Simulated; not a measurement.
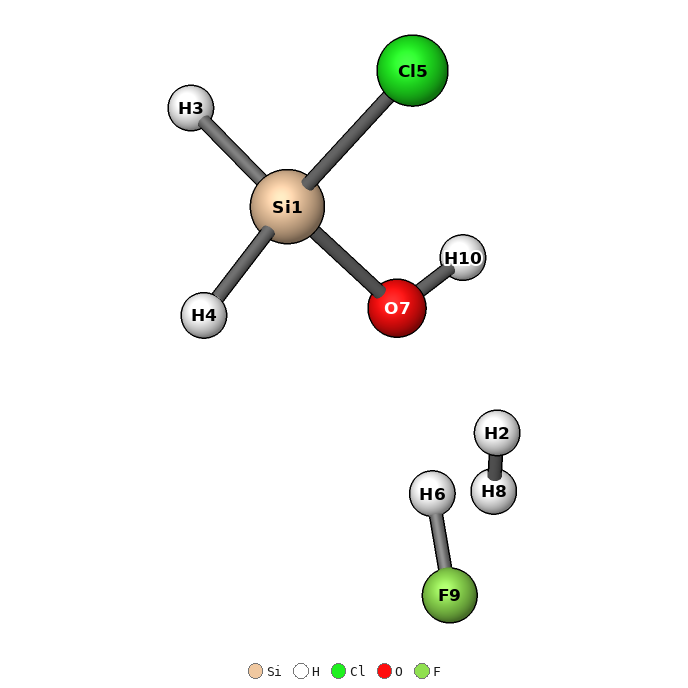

Sticks follow a distance rule. Harmonic vibrations computed with RKS PBE0-D4/def2-TZVP at a stationary point of the same level.

> How many imaginary frequencies does it have?

A minimum: no imaginary frequency, and the lowest mode lies at 28 cm⁻¹.

> How many vibrational modes are there, and where do they lie?

24 modes: 28, 47, 70, 95, 152, 183, 227, 266, 295, 314, 552, 595, 633, 697, 768, 881, 899, 952, 975, 2261, 2305, 3750, 3900, 4387 cm⁻¹.

The PBE0-D4/def2-TZVP vibrational analysis behind this (10 atoms in its input) needed 72 s of wall time on 4 threads of Arm Neoverse V2. The host was shared with other jobs. The program was a development build.
